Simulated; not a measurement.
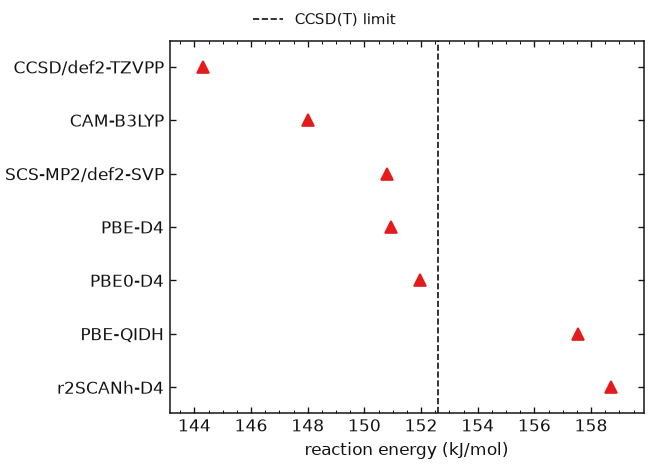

Electronic reaction energy of BSiH₃BrCl (B[SiH](Cl)Br) + CH₇BOSi (OBC[SiH3]) → BSi₂H₆Cl (B[SiH]([SiH3])Cl) + CH₄BBrO (OBCBr) (SMILES in brackets) at several levels (functionals in def2-TZVPP unless a basis is named), isolated molecules at PBE0-D4 triple-zeta geometries, minima by their frequencies, no zero-point or thermal terms. The line is frozen-core CCSD(T) at the basis limit (MP2 extrapolated from triple and quadruple zeta, plus CCSD(T) less MP2 in a smaller set). PBE-QIDH holds a correlation term that converges slowly with the basis, so part of the distance to the limit is basis error. No dispersion term is added to CAM-B3LYP and PBE-QIDH. The distance of CCSD/def2-TZVPP and SCS-MP2/def2-SVP to the limit includes basis error. The limit lies 4.8 kJ/mol from CCSD(T)/def2-TZVPP, so the line itself is uncertain by a part of that.

**What do zero-point energy and temperature add?**

Zero-point change −3.2 kJ/mol; at 298.15 K and 1 bar the CCSD(T) limit plus thermal terms gives an enthalpy of reaction of 151.0 and a free energy of 147.2 kJ/mol (harmonic PBE0-D4 modes, ideal gas).

**Give the values.**

| level | kJ/mol | less CCSD(T) limit |
| --- | --- | --- |
| CCSD/def2-TZVPP | 144.3 | −8.3 |
| CAM-B3LYP | 148.0 | −4.6 |
| SCS-MP2/def2-SVP | 150.8 | −1.8 |
| PBE-D4 | 150.9 | −1.7 |
| PBE0-D4 | 152.0 | −0.6 |
| PBE-QIDH | 157.6 | 4.9 |
| r2SCANh-D4 | 158.7 | 6.1 |
| CCSD(T) limit | 152.6 | 0.0 |

Caveats: no scalar relativity up to krypton; outer-core shells are correlated without core-valence functions, which makes the correlated values less sure; one conformer of each flexible molecule.
